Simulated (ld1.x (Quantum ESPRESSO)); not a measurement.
# A TM potential for Pb, from input to tests

Do these settings give a usable potential? It is generated, then checked for transferability, scattering, ghosts and hardness.

Program: ld1.x (Quantum ESPRESSO) 7.5. Reference atom: PBE, scalar-relativistic, spherical and spin-unpolarised. All values are calculated.

## 1. Settings

The settings as typed:

| Item | Value |
| --- | --- |
| element | lead (Pb, Z = 82) |
| type | norm-conserving Troullier–Martins (Kleinman–Bylander form) |
| frozen core | [Xe] 4f14 |
| valence charge | 14 |
| reference configuration | 5d10 6s2 6p2 |
| partial waves | 6s (bound): rc 1.32 bohr; 6p (bound): rc 2.22 bohr; 5d (bound): rc 1.70 bohr |
| local potential | all-electron potential smoothed inside 1.74 bohr (lloc = -1) |
| core correction | a·sin(br)/r model core inside 1.05 bohr |

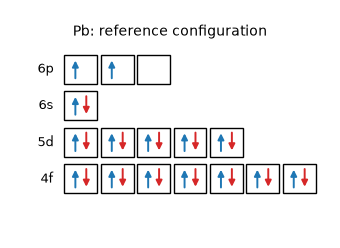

The outer shells as boxes. The arrows follow Hund's rule for the drawing; the calculation itself is spin-unpolarised.

An earlier all-electron run gives the scale for the radii.

All-electron outer shells of the reference configuration (PBE, scalar-relativistic, ld1.x):

```tsv
shell	level (eV)	outermost node (bohr)	outermost maximum (bohr)
4f	-132.89	–	0.35
5p	-85.83	0.49	0.88
5d	-21.18	0.52	1.07
6s	-12.04	1.01	1.95
6p	-3.50	1.18	2.67
```

## 2. Generating the potential

Pb.in reads:

```
 &input
   title='Pb', zed=82., rel=1, dft='PBE', iswitch=3,
   config='[Xe] 4f14 5d10 6s2 6p2',
   nld=3, rlderiv=2.40, eminld=-4.0, emaxld=5.0, deld=0.02
 /
 &inputp
   pseudotype=2, tm=.true., lloc=-1, rcloc=1.74,
   nlcc=.true., rcore=1.05,
   file_pseudopw='Pb.UPF', file_wfcaegen='ae.wfc', file_wfcncgen='nc.wfc', file_beta='beta', file_chi='chi'
 /
3
6S  1  0   2.00   0.00  1.32  1.32  0.0
6P  2  1   2.00   0.00  2.22  2.22  0.0
5D  3  2  10.00   0.00  1.70  1.70  0.0
 &test
   configts(1)='5d10 6s2 6p2'
 /
```

Command:

```bash
$ ld1.x < Pb.in > Pb.out
```

What the program wrote to Pb.out (without the banner and most projector matrices):

```text
     Program LD1 v.7.5
     --------------------------- All-electron run ----------------------------

     Pb
     scalar relativistic calculation

     atomic number is 82.00
     dft =PBE   lsd =0 sic =0 latt =0  beta=0.20 tr2=1.0E-14
     Exchange-correlation= PBE
                           (   1   4   3   4   0   0   0)
     mesh =1281 r(mesh) =  98.81810 a.u. xmin = -7.00 dx = 0.01250
     1 Ry =  13.60569312 eV, c = 137.03599908

     n l     nl                  e(Ry)          e(Ha)          e(eV)
     1 0     1S 1( 2.00)     -6478.0679     -3239.0339    -88138.6038
     2 0     2S 1( 2.00)     -1158.6573      -579.3286    -15764.3356
     2 1     2P 1( 6.00)      -993.6451      -496.8225    -13519.2297
     3 0     3S 1( 2.00)      -278.1385      -139.0693     -3784.2672
     3 1     3P 1( 6.00)      -230.8358      -115.4179     -3140.6813
     4 0     4S 1( 2.00)       -62.9731       -31.4865      -856.7923
     4 1     4P 1( 6.00)       -47.4752       -23.7376      -645.9325
     3 2     3D 1(10.00)      -182.6494       -91.3247     -2485.0723
     5 0     5S 1( 2.00)       -10.5956        -5.2978      -144.1611
     5 1     5P 1( 6.00)        -6.3087        -3.1544       -85.8346
     4 2     4D 1(10.00)       -29.5533       -14.7766      -402.0927
     4 3     4F 1(14.00)        -9.7674        -4.8837      -132.8923
     5 2     5D 1(10.00)        -1.5565        -0.7782       -21.1771
     6 0     6S 1( 2.00)        -0.8849        -0.4425       -12.0398
     6 1     6P 1( 2.00)        -0.2571        -0.1285        -3.4974

     final scf error:  3.7E-15 reached in  31 iterations

     Etot =  -41763.824751 Ry,  -20881.912375 Ha, -568225.783204 eV

     Ekin =   47222.243069 Ry,   23611.121535 Ha,  642491.347777 eV
     Encl = -104292.783425 Ry,  -52146.391713 Ha,-1418975.606225 eV
     Eh   =   16079.498780 Ry,    8039.749390 Ha,  218772.725967 eV
     Exc  =    -772.783175 Ry,    -386.391587 Ha,  -10514.250723 eV

     normalization and overlap integrals

     s(1S/1S) =  1.000000  <r> =   0.0160  <r2> =    0.0004  r(max) =   0.0099
     s(2S/2S) =  1.000000  <r> =   0.0676  <r2> =    0.0054  r(max) =   0.0575
     s(2P/2P) =  1.000000  <r> =   0.0614  <r2> =    0.0046  r(max) =   0.0476
     s(3S/3S) =  1.000000  <r> =   0.1745  <r2> =    0.0348  r(max) =   0.1601
     s(3P/3P) =  1.000000  <r> =   0.1765  <r2> =    0.0361  r(max) =   0.1622
     s(4S/4S) =  1.000000  <r> =   0.3842  <r2> =    0.1665  r(max) =   0.3609
     s(4P/4P) =  1.000000  <r> =   0.4100  <r2> =    0.1909  r(max) =   0.3842
     s(3D/3D) =  1.000000  <r> =   0.1599  <r2> =    0.0299  r(max) =   0.1311
     s(5S/5S) =  1.000000  <r> =   0.8534  <r2> =    0.8160  r(max) =   0.7932
     s(5P/5P) =  1.000000  <r> =   0.9771  <r2> =    1.0769  r(max) =   0.8766
     s(4D/4D) =  1.000000  <r> =   0.4310  <r2> =    0.2143  r(max) =   0.3890
     s(4F/4F) =  1.000000  <r> =   0.4539  <r2> =    0.2467  r(max) =   0.3520
     s(5D/5D) =  1.000000  <r> =   1.3050  <r2> =    1.9863  r(max) =   1.0707
     s(6S/6S) =  1.000000  <r> =   2.3105  <r2> =    6.0709  r(max) =   1.9509
     s(6P/6P) =  1.000000  <r> =   3.3779  <r2> =   13.3649  r(max) =   2.6665

     ------------------------ End of All-electron run ------------------------

     --------------------- Generating NC pseudopotential ---------------------

      Generating local potential from pseudized AE potential:
      Matching radius rcloc =   1.7400

      Local pseudo, rcloc= 1.722 Estimated cut-off energy=     8.52 Ry

      Computing core charge for nlcc:

       r > 1.06 : true rho core
       r < 1.06 : rho core = a sin(br)/r    a=  18.12  b=   2.43

      Integrated core pseudo-charge :  11.11

      Wfc   6S  rcut= 1.308  Using Troullier-Martins method

      Wfc   6P  rcut= 2.211  Using Troullier-Martins method

      Wfc   5D  rcut= 1.679  Using Troullier-Martins method

     ------------------- End of pseudopotential generation -------------------

     [... the all-electron block is printed once more ...]


     Computing logarithmic derivative in   2.39780
     Computing logarithmic derivative in   2.39780
     Computing the partial wave expansion
     R is outside the sphere for l=    0 j= 0.00
     R is outside the sphere for l=    1 j= 0.00
     R is outside the sphere for l=    2 j= 0.00

     ---------------------- Testing the pseudopotential ----------------------

     Pb
     scalar relativistic calculation

     atomic number is 82.00   valence charge is 14.00
     dft =PBE   lsd =0 sic =0 latt =0  beta=0.20 tr2=1.0E-14
     mesh =1281 r(mesh) =  98.81810 xmin = -7.00 dx = 0.01250

     n l     nl             e AE (Ry)        e PS (Ry)    De AE-PS (Ry)
     3 2     5D   1(10.00)       -1.55649       -1.55650        0.00001
     1 0     6S   1( 2.00)       -0.88491       -0.88488       -0.00003
     2 1     6P   1( 2.00)       -0.25706       -0.25705       -0.00000

     eps = 7.8E-15  iter =  6

     Etot =  -41763.824751 Ry,  -20881.912375 Ha, -568225.783204 eV
     Etotps =  -141.416640 Ry,     -70.708320 Ha,   -1924.071409 eV

     Ekin =      74.399621 Ry,      37.199810 Ha,    1012.258408 eV
     Encl =    -270.833238 Ry,    -135.416619 Ha,   -3684.873930 eV
     Ehrt =     106.389161 Ry,      53.194580 Ha,    1447.498276 eV
     Ecxc =     -39.959031 Ry,     -19.979516 Ha,    -543.670316 eV
     (Ecc =     -19.785466 Ry,      -9.892733 Ha,    -269.194972 eV)
     Epseu=     -11.413152 Ry,      -5.706576 Ha,    -155.283846 eV

     ---------------------- End of pseudopotential test ----------------------
```

Run time: 2.1 s. Hardware: 1 thread of Neoverse-V1, shared host. (Generation and the later configuration tests together.)

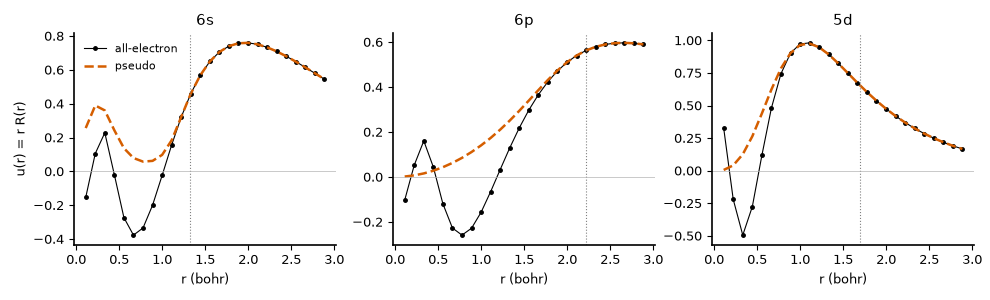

All-electron and pseudo partial waves (6s, 6p, 5d), with the matching radii dotted. The curves join 26 sampled radii, too few to resolve the innermost nodes.

(Continued in part 2 of 2.)
